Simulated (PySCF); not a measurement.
# Frequency calculation of GeMg

The run: frequency calculation of GeMg, multiplicity 3. Method and program: UHF/sto-3g, frequency (PySCF 2.14.0).

Some settings of this run were made unusual or wrong on purpose.

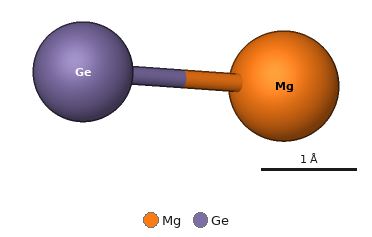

The input geometry (ball-and-stick view, seen at a tilt). Sticks mark near contacts.

The input
```python
from pyscf import gto, scf
from pyscf.hessian import thermo

mol = gto.M(
    atom='Mg 0 0 0; Ge 0 0 2.515',
    basis='sto-3g',
    charge=0,
    spin=2,
    verbose=3,
)
mf = scf.UHF(mol)
mf.diis = False
mf = mf.newton()
mf.kernel()
hess = mf.Hessian().kernel()
print('wavenumber (cm^-1) =', thermo.harmonic_analysis(mol, hess)['freq_wavenumber'].round(1))
mf.dip_moment()
print('orbital energies (hartree):', [e[max(0, n-3):n+3].round(4) for e, n in zip(mf.mo_energy, mol.nelec)])
```

Launch command:
```bash
OMP_NUM_THREADS=1 python input.py
```

What the program printed
```
WARN: HOMO -0.310457347418563 >= LUMO -0.310457347418567

converged SCF energy = -2248.73197392455  <S^2> = 2.6019127  2S+1 = 3.3775214
wavenumber (cm^-1) = [312.8]
Dipole moment(X, Y, Z, Debye):  0.00000, -0.00000, -5.74817
orbital energies (hartree): [array([-0.1423, -0.0884, -0.0884,  0.2964,  0.5253,  0.5253]), array([-0.3292, -0.2682, -0.1137,  0.3106,  0.3642,  0.3642])]
```

Outcome

| quantity | value |
| --- | --- |
| outcome | converged |
| SCF energy | −2248.731974 hartree |
| ⟨S²⟩ | 2.602 |
| dipole moment | 5.75 D |
| hardware | 1 CPU thread, shared host |
| wall time | 3.4 s |

What went wrong

Some settings of this run were drawn to be unusual or wrong. It converged; results that depend on the unusual settings are not reference values. ⟨S²⟩ is 2.60 against 2.00 for a pure state: the solution is spin-contaminated.

Hardware used: one thread of Arm Neoverse V1. The machine was shared with other jobs.
